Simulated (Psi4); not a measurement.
## Run report: TiHCl$_{3}$O, single-point calculation

TiHCl$_{3}$O, computed with B3LYP/def2-TZVPP, RKS, dispersion D4 (Psi4 1.11).

The geometry was optimised with PBE0/def2-TZVP.

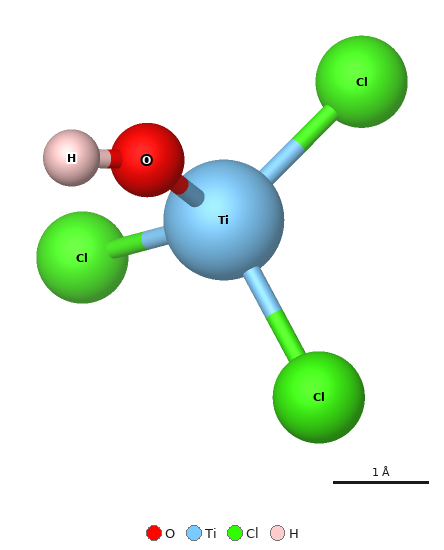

**Figure 1.** The structure as given in the input (ball-and-stick view, seen at an oblique angle). Sticks mark near contacts. Bond lengths as drawn: Cl–Ti 2.18 Å, H–O 0.96 Å and O–Ti 1.74 Å.

The input (job.py):
```python
import psi4

psi4.set_memory(3300000000)
psi4.set_num_threads(2)
psi4.core.set_output_file('output.dat', False)

with open('cl3hoti.xyz') as f:
    atoms = ''.join(f.readlines()[2:])
molecule = psi4.geometry('0 1\n' + atoms + 'symmetry c1')

psi4.set_options({
    'scf_type': 'df',
    'dft_radial_points': 99,
    'dft_spherical_points': 590,
})

e_tot, wfn = psi4.energy("b3lyp-d4/def2-TZVPP", return_wfn=True)
print('E =', round(e_tot, 9))
for k, v in sorted(psi4.core.scalar_variables().items()):
    print(f'{k:45s} {v:18.10f}')
```

File cl3hoti.xyz:
```
6
Cl3HOTi
O     -0.787243     0.443351     1.022050
Ti     0.183637    -0.197151    -0.277959
Cl     1.798924    -1.412283     0.539857
Cl    -1.075083    -1.399901    -1.590569
Cl     1.012027     1.462598    -1.416980
H     -1.346081     1.155179     1.335418
```

Run as:
```bash
python job.py
```

Log:
```
=> Loading Basis Set <=

    Name: DEF2-TZVPP
    Role: ORBITAL
    Keyword: BASIS

   => B3LYP-D4(BJ,EEQ)ATM: Empirical Dispersion <=

        a1 =       0.408680
        a2 =       4.538071
       alp =      16.000000
        s6 =       1.000000
        s8 =       2.029294
        s9 =       1.000000
        ga =       3.000000
        gc =       2.000000
        wf =       6.000000

         ---------------------------------------------------------
                                   SCF
                              RKS Reference
                        2 Threads,   3147 MiB Core
         ---------------------------------------------------------

  ==> Geometry <==

    Molecular point group: c1
    Full point group: C1

    Geometry (in Angstrom), charge = 0, multiplicity = 1:

       Center              X                  Y                   Z               Mass
    ------------   -----------------  -----------------  -----------------  -----------------
         O           -1.114328439497     0.728242471876     1.504375333892    15.994914619570
         TI          -0.143448439497     0.087740471876     0.204366333892    47.947941980000
         CL           1.471838560503    -1.127391528124     1.022182333892    34.968852682000
         CL          -1.402168439497    -1.115009528124    -1.108243666108    34.968852682000
         CL           0.684941560503     1.747489471876    -0.934654666108    34.968852682000
         H           -1.673166439497     1.440070471876     1.817743333892     1.007825032230

  Running in c1 symmetry.

  Rotational constants: A =      0.05311  B =      0.05237  C =      0.03794 [cm^-1]
  Rotational constants: A =   1592.34525  B =   1570.10254  C =   1137.39726 [MHz]
  Nuclear repulsion =  537.735340664586829

  Charge       = 0
  Multiplicity = 1
  Electrons    = 82
  Nalpha       = 41
  Nbeta        = 41

  ==> Algorithm <==

  SCF Algorithm Type is DF.
  DIIS enabled.
  MOM disabled.
  Fractional occupation disabled.
  Guess Type is SAD.
  Energy threshold   = 1.00e-06
  Density threshold  = 1.00e-06
  Integral threshold = 1.00e-12

  ==> Primary Basis <==

  Basis Set: DEF2-TZVPP
    Blend: DEF2-TZVPP
    Number of shells: 77
    Number of basis functions: 235
    Number of Cartesian functions: 275
    Spherical Harmonics?: true
    Max angular momentum: 4

  ==> DFT Potential <==

   => LibXC <=

    Version 7.1.2

   => Composite Functional: B3LYP-D4BJEEQATM <=

    B3LYP-d4bjeeqatm Hyb-GGA Exchange-Correlation Functional

    Deriv               =              1
    GGA                 =           TRUE
    Meta                =          FALSE

    Exchange Hybrid     =           TRUE
    MP2 Hybrid          =          FALSE

   => Exchange Functionals <=

    0.0800   Slater exchange
    0.7200         Becke 88

   => Exact (HF) Exchange <=

    0.2000               HF

   => Correlation Functionals <=

    0.1900   Vosko, Wilk & Nusair (VWN5_RPA)
    0.8100   Lee, Yang & Parr

   => LibXC Density Thresholds  <==

    XC_HYB_GGA_XC_B3LYP:  1.00E-15

   => Molecular Quadrature <=

    Radial Scheme          =       TREUTLER
    Pruning Scheme         =           NONE
    Nuclear Scheme         =       TREUTLER

    Blocking Scheme        =         OCTREE
    BS radius alpha        =              1
    Pruning alpha          =              1
    Radial Points          =             99
    Spherical Points       =            590
    Total Points           =         334286
    Total Blocks           =           2522
    Max Points             =            256
    Max Functions          =            203
    Weights Tolerance      =       1.00E-15

   => Loading Basis Set <=

    Name: (DEF2-TZVPP AUX)
    Role: JKFIT
    Keyword: DF_BASIS_SCF

  ==> Integral Setup <==

  DFHelper Memory: AOs need 0.298 GiB; user supplied 0.927 GiB.
  SCF_SUBTYPE=INCORE selected. In-core MEM_DF algorithm will be used.
  Using in-core AOs.

  ==> MemDFJK: Density-Fitted J/K Matrices <==

    J tasked:                   Yes
    K tasked:                   Yes
    wK tasked:                   No
    Memory [MiB]:               948
    Algorithm:                 Core
    Schwarz Cutoff:           1E-12
    Mask sparsity (%):       9.4740
    Fitting Condition:        1E-10

   => Auxiliary Basis Set <=

  Basis Set: (DEF2-TZVPP AUX)
    Blend: DEF2-UNIVERSAL-JKFIT
    Number of shells: 203
    Number of basis functions: 743
    Number of Cartesian functions: 955
    Spherical Harmonics?: true
    Max angular momentum: 6

  Cached 100.0% of DFT collocation blocks in 1.379 [GiB].

  Minimum eigenvalue in the overlap matrix is 1.0704621759E-03.
  Reciprocal condition number of the overlap matrix is 1.9120779943E-04.
    Using symmetric orthogonalization.

  ==> Pre-Iterations <==

  SCF Guess: Superposition of Atomic Densities via on-the-fly atomic UHF (no occupation information).

   -------------------------
    Irrep   Nso     Nmo
   -------------------------
     A        235     235
   -------------------------
    Total     235     235
   -------------------------

  ==> Iterations <==

                           Total Energy        Delta E     RMS |[F,P]|

   @DF-RKS iter SAD: -2305.69325855365196   -2.30569e+03   0.00000e+00
   @DF-RKS iter   1: -2305.97204697528150   -2.78788e-01   4.34474e-03 DIIS/ADIIS
   @DF-RKS iter   2: -2303.36354580213538    2.60850e+00   1.16566e-02 DIIS/ADIIS
   @DF-RKS iter   3: -2306.07554188740141   -2.71200e+00   3.06499e-03 DIIS/ADIIS
   @DF-RKS iter   4: -2306.05887232890791    1.66696e-02   3.48763e-03 DIIS/ADIIS
   @DF-RKS iter   5: -2306.30554594542309   -2.46674e-01   6.97658e-04 DIIS/ADIIS
   @DF-RKS iter   6: -2306.31521076912395   -9.66482e-03   2.10220e-04 DIIS/ADIIS
   @DF-RKS iter   7: -2306.31606485086741   -8.54082e-04   5.55111e-05 DIIS
   @DF-RKS iter   8: -2306.31613151919919   -6.66683e-05   9.14374e-06 DIIS
   @DF-RKS iter   9: -2306.31613292771317   -1.40851e-06   4.16105e-06 DIIS
   @DF-RKS iter  10: -2306.31613336639066   -4.38677e-07   1.35302e-06 DIIS
   @DF-RKS iter  11: -2306.31613341062348   -4.42328e-08   3.42128e-07 DIIS
  Energy and wave function converged.

  ==> Post-Iterations <==

   Electrons on quadrature grid:
      Ntotal   =   81.9999978855 ; deviation = -2.115e-06

    Orbital Energies [Eh]
    ---------------------

    Doubly Occupied:

       1A   -178.973535     2A   -101.531564     3A   -101.527708
       4A   -101.526987     5A    -20.005718     6A    -19.180979
       7A    -16.717352     8A    -16.716825     9A    -16.716697
      10A     -9.465690    11A     -9.461819    12A     -9.461108
      13A     -7.222496    14A     -7.220809    15A     -7.220665
      16A     -7.218694    17A     -7.218004    18A     -7.217026
      19A     -7.216644    20A     -7.216326    21A     -7.215895
      22A     -2.468662    23A     -1.586344    24A     -1.578647
      25A     -1.577824    26A     -1.019788    27A     -0.825057
      28A     -0.817169    29A     -0.814923    30A     -0.554333
      31A     -0.408969    32A     -0.406422    33A     -0.398192
      34A     -0.388544    35A     -0.385806    36A     -0.368666
      37A     -0.366160    38A     -0.361279    39A     -0.337504
      40A     -0.335143    41A     -0.329493

    Virtual:

      42A     -0.126831    43A     -0.123970    44A     -0.101484
      45A     -0.093928    46A     -0.083615    47A     -0.014308
      48A      0.037498    49A      0.076344    50A      0.077350
      51A      0.101972    52A      0.111675    53A      0.115177
      54A      0.122269    55A      0.128523    56A      0.145810
      57A      0.173742    58A      0.232709    59A      0.233608
      60A      0.243039    61A      0.281087    62A      0.290909
      63A      0.291294    64A      0.322949    65A      0.325073
      66A      0.332796    67A      0.362911    68A      0.381411
      69A      0.385297    70A      0.397498    71A      0.398626
      72A      0.403226    73A      0.411979    74A      0.415084
      75A      0.440679    76A      0.459906    77A      0.477988
      78A      0.489317    79A      0.491169    80A      0.512420
      81A      0.536372    82A      0.543498    83A      0.562003
      84A      0.565314    85A      0.608253    86A      0.610524
      87A      0.611470    88A      0.647712    89A      0.653231
      90A      0.656413    91A      0.693514    92A      0.750343
      93A      0.793860    94A      0.834819    95A      0.868404
      96A      0.933310    97A      0.978235    98A      0.995489
      99A      1.023957   100A      1.032369   101A      1.040685
     102A      1.048550   103A      1.185911   104A      1.227846
     105A      1.240808   106A      1.260313   107A      1.268713
     108A      1.373756   109A      1.378370   110A      1.416585
     111A      1.565599   112A      1.591770   113A      1.630760
     114A      1.662481   115A      1.698288   116A      1.709048
     117A      1.732704   118A      1.742451   119A      1.752076
     120A      1.756760   121A      1.761480   122A      1.783018
     123A      1.784481   124A      1.786483   125A      1.824076
     126A      1.842376   127A      1.853172   128A      1.883545
     129A      1.890893   130A      1.900373   131A      1.904938
     132A      1.923343   133A      1.930031   134A      1.959432
     135A      1.995629   136A      2.025426   137A      2.058588
     138A      2.064301   139A      2.065393   140A      2.067433
     141A      2.070957   142A      2.077148   143A      2.090463
     144A      2.114047   145A      2.136432   146A      2.153447
     147A      2.172391   148A      2.197251   149A      2.227788
     150A      2.228542   151A      2.254527   152A      2.264786
     153A      2.275530   154A      2.280425   155A      2.295476
     156A      2.305010   157A      2.309343   158A      2.345943
     159A      2.362647   160A      2.368167   161A      2.422536
     162A      2.448794   163A      2.471561   164A      2.516082
     165A      2.558747   166A      2.591462   167A      2.804034
     168A      2.888550   169A      2.906736   170A      2.919149
     171A      2.941489   172A      2.973026   173A      3.024832
     174A      3.032949   175A      3.060203   176A      3.148762
     177A      3.186188   178A      3.201235   179A      3.254001
     180A      3.258640   181A      3.305021   182A      3.324230
     183A      3.377350   184A      3.398788   185A      3.412254
     186A      3.455347   187A      3.544746   188A      3.571681
     189A      3.720911   190A      3.736973   191A      3.882112
     192A      4.133084   193A      4.338704   194A      4.494354
     195A      4.982924   196A      5.129944   197A      5.136160
     198A      5.534090   199A      5.595723   200A      6.322154
     201A      6.362582   202A      6.581924   203A      6.648379
     204A      6.662130   205A      6.774206   206A      7.210820
     207A      7.574224   208A      8.020761   209A      8.023081
     210A      8.025284   211A      8.040046   212A      8.043177
     213A      8.063541   214A      8.101720   215A      8.132035
     216A      8.133389   217A      8.166826   218A      8.202564
     219A      8.208363   220A      8.214923   221A      8.223983
     222A      8.227123   223A     10.720962   224A     10.729862
     225A     10.735940   226A     10.756453   227A     10.769088
     228A     10.771991   229A     11.129645   230A     11.267519
     231A     11.271187   232A     24.895604   233A     24.911482
     234A     25.139899   235A     43.757673

    Final Occupation by Irrep:
              A
    DOCC [    41 ]
    NA   [    41 ]
    NB   [    41 ]

  @DF-RKS Final Energy: -2306.31613341062348

   => Energetics <=

    Nuclear Repulsion Energy =            537.7353406645868290
    One-Electron Energy =               -4247.1629679148391006
    Two-Electron Energy =                1512.6111122645968408
    DFT Exchange-Correlation Energy =    -109.4862743386666750
    Empirical Dispersion Energy =          -0.0133440863019873
    VV10 Nonlocal Energy =                  0.0000000000000000
    Total Energy =                      -2306.3161334106234790

Computation Completed

Properties will be evaluated at   0.000000,   0.000000,   0.000000 [a0]

Properties computed using the SCF density matrix

 Multipole Moments:

 ------------------------------------------------------------------------------------
     Multipole            Electronic (a.u.)      Nuclear  (a.u.)        Total (a.u.)
 ------------------------------------------------------------------------------------

 L = 1.  Multiply by 2.5417464519 to convert [e a0] to [Debye]
 Dipole X            :          1.1470646           -1.7295927           -0.5825281
 Dipole Y            :         -0.8486128            1.4792846            0.6306718
 Dipole Z            :         -1.3717906            1.8833641            0.5115735
 Magnitude           :                                                    0.9993965

 ------------------------------------------------------------------------------------

	total time  =         20 seconds =       0.33 minutes
```

Standard output:
```
E = -2306.316133411
B3LYP-D4(BJ,EEQ)ATM DISPERSION CORRECTION ENERGY      -0.0133440863
CURRENT ENERGY                                  -2306.3161334106
CURRENT REFERENCE ENERGY                        -2306.3161334106
DD SOLVATION ENERGY                                 0.0000000000
DFT FUNCTIONAL TOTAL ENERGY                     -2306.3027893243
DFT TOTAL ENERGY                                -2306.3161334106
DFT VV10 ENERGY                                     0.0000000000
DFT XC ENERGY                                    -109.4862743387
DISPERSION CORRECTION ENERGY                       -0.0133440863
GRID ELECTRONS ALPHA                               40.9999989427
GRID ELECTRONS BETA                                40.9999989427
GRID ELECTRONS TOTAL                               81.9999978855
NUCLEAR REPULSION ENERGY                          537.7353406646
ONE-ELECTRON ENERGY                             -4247.1629679148
PCM POLARIZATION ENERGY                             0.0000000000
PE ENERGY                                           0.0000000000
SCF ITERATION ENERGY                            -2306.3161334106
SCF ITERATIONS                                     11.0000000000
SCF TOTAL ENERGY                                -2306.3161334106
TWO-ELECTRON ENERGY                              1512.6111122646
XC GRID RADIAL POINTS                              99.0000000000
XC GRID SPHERICAL POINTS                          590.0000000000
XC GRID TOTAL POINTS                           334286.0000000000
```

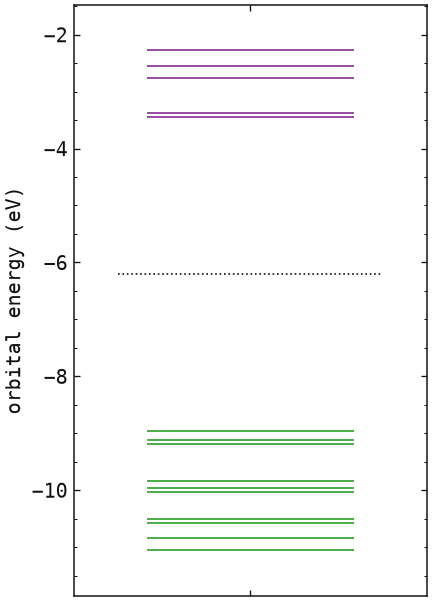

**Figure 2.** Orbital energies near the frontier; the dotted line parts filled from empty levels, and levels within 0.02 eV of each other stand side by side. Highest filled −8.97 eV, lowest empty −3.45 eV, 5.52 eV apart.

Summary:

```csv
quantity,value
outcome,converged
total energy,−2306.316133 hartree
dispersion energy,−0.013344 hartree
basis functions,235
HOMO,−8.97 eV
LUMO,−3.45 eV
dipole moment,2.54 D
hardware,"2 threads of Intel Xeon @ 2.50GHz (Skylake/Cascade Lake), 160 GiB of memory available, shared host"
wall time,22 s (CPU time 58 s)
peak memory,2 GiB
```
